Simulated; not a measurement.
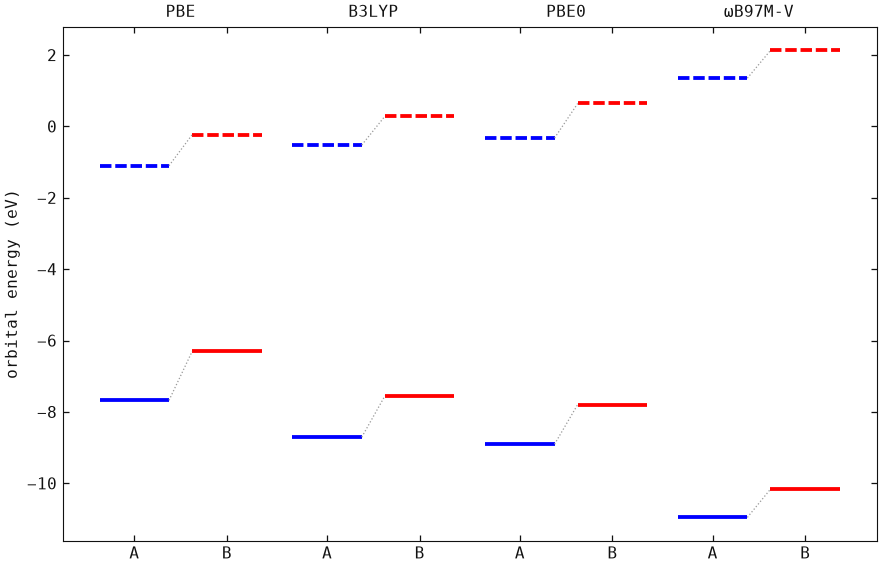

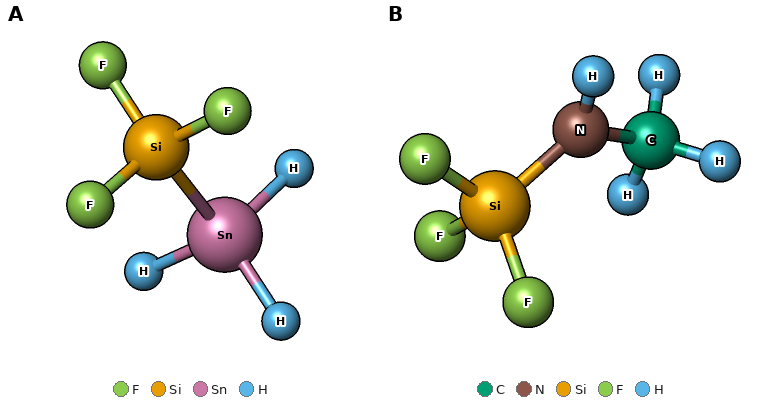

One change: A, SnSiH₃F₃ (SMILES F[Si](F)(F)[SnH3]), becomes B, CH₄F₃NSi (SMILES CN[Si](F)(F)F). SnH₃ on Si is replaced by CH₄N (bound through N). HOMO (solid) and LUMO (dashed) computed in def2-TZVPP at PBE0-D4/def2-TZVP geometries, both minima by their frequencies, gas phase. Empty levels above zero depend strongly on the basis.

What does the change do to HOMO and LUMO?

Answer. PBE: the HOMO rises by 1.37 eV, the LUMO rises by 0.87 eV, and the separation goes from 6.57 to 6.07 eV. B3LYP: the HOMO rises by 1.16 eV, the LUMO rises by 0.81 eV, and the separation goes from 8.18 to 7.84 eV. PBE0: the HOMO rises by 1.11 eV, the LUMO rises by 0.97 eV, and the separation goes from 8.58 to 8.44 eV. ωB97M-V: the HOMO rises by 0.79 eV, the LUMO rises by 0.78 eV, and the separation goes from 12.31 to 12.29 eV.

Do the functionals agree on the effect?

Answer. They agree on the direction for both levels; the HOMO shift lies between 0.79 and 1.37 eV and the LUMO shift between 0.78 and 0.97 eV, while the separations themselves differ by up to 6.2 eV between functionals.

Caveats: core potentials past krypton; spin-orbit coupling is left out, and with Sn it can shift these values.
